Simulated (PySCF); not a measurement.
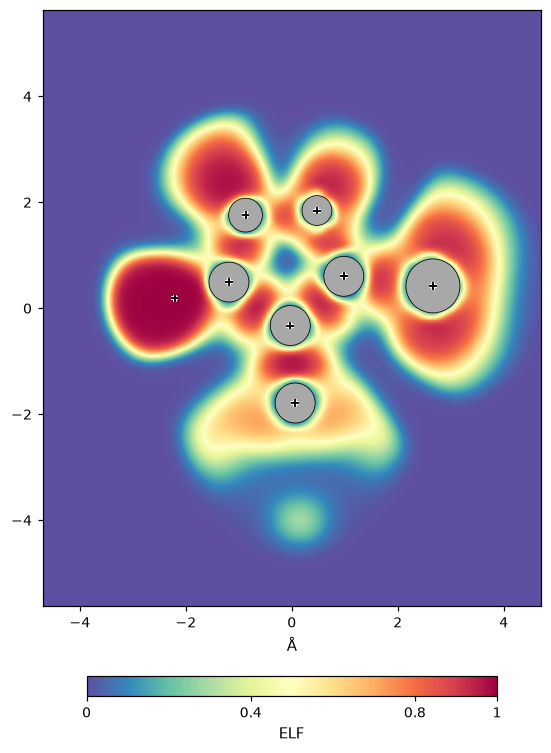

The ELF on a plane through atoms (crosses mark nuclei in the plane; grey discs cover the cores).

Computed with PySCF, PBE0/pcSseg-1, SCF density, gas phase, non-relativistic.

Candidates:
A. CH₈P₂SSi₂ (SMILES CS[SiH]1P[SiH2]P1)
B. C₅H₄ClNO (SMILES C=Cc1cnoc1Cl)
C. C₇H₉NO (SMILES C=CC(=C)NC(=O)C=C)

### Which system is this?

Candidate B: C₅H₄ClNO on the plane of atoms N5, O6 and C7, which holds C, N, O, Cl and H. C–N (1.30 Å): the ELF peaks at about 0.90 between the atoms: localised, covalent bonding. C–O (1.34 Å): the ELF peaks at about 0.90 between the atoms: a shared but strongly polarised pair.

Cost: 3 timed runs behind this (PBE0/pcSseg-1 NMR shielding) took 47 to 56 s of wall time each, on one thread of Intel Xeon Platinum 8488C or Intel Xeon at 2.7 GHz. Shared hosts.
